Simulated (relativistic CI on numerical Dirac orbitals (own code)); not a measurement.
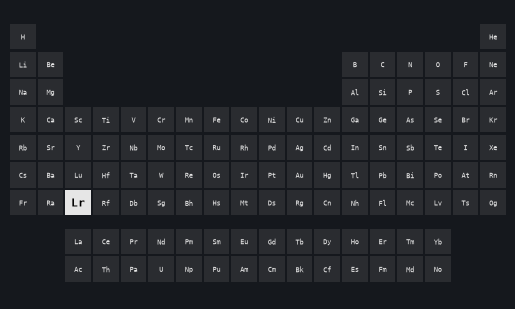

Figure 1. The place of lawrencium in the periodic table.

Lr³⁺: relativistic CI calculation

System: Lr³⁺.
Method: Dirac-Coulomb-Breit CI, KLI orbitals optimised for each configuration, model QED (radiative potential, 1s self-energy scaled to tabulated hydrogen-like ionisation energies), numerical settings as typed (relativistic CI on numerical Dirac orbitals, in-house).

### Input file
```
atom Lr  Z=103  charge=3  electrons=100
nucleus A=266  rms_radius_fm=5.9465
hamiltonian dirac-coulomb  breit=on  qed=on  c_scale=1
orbitals kli  potential=per-configuration
slater_scale 1
correlation none
mixing on
grid step=0.0125 r_max=80.9
scf mixing=0.4 start=green max_iterations=81 tolerance=2e-08 node_fill=0.05
configurations
  [Rn] 5f14
  [Rn] 5f13 2d
end
```

Hardware: 1 CPU thread, shared host.

Launched within a batch (the task file carries these settings):
```bash
python <driver script> task.json out
```

The program writes its results to a structured record and prints no log; tables and figures of this report are taken from that record.

### Outcome

| quantity | value |
| --- | --- |
| outcome | refused by the program |

### Diagnosis

This input holds a deliberate fault: configuration. The program refused the input; the driver noted: configuration [Rn] 5f13 2d: l must be smaller than n.
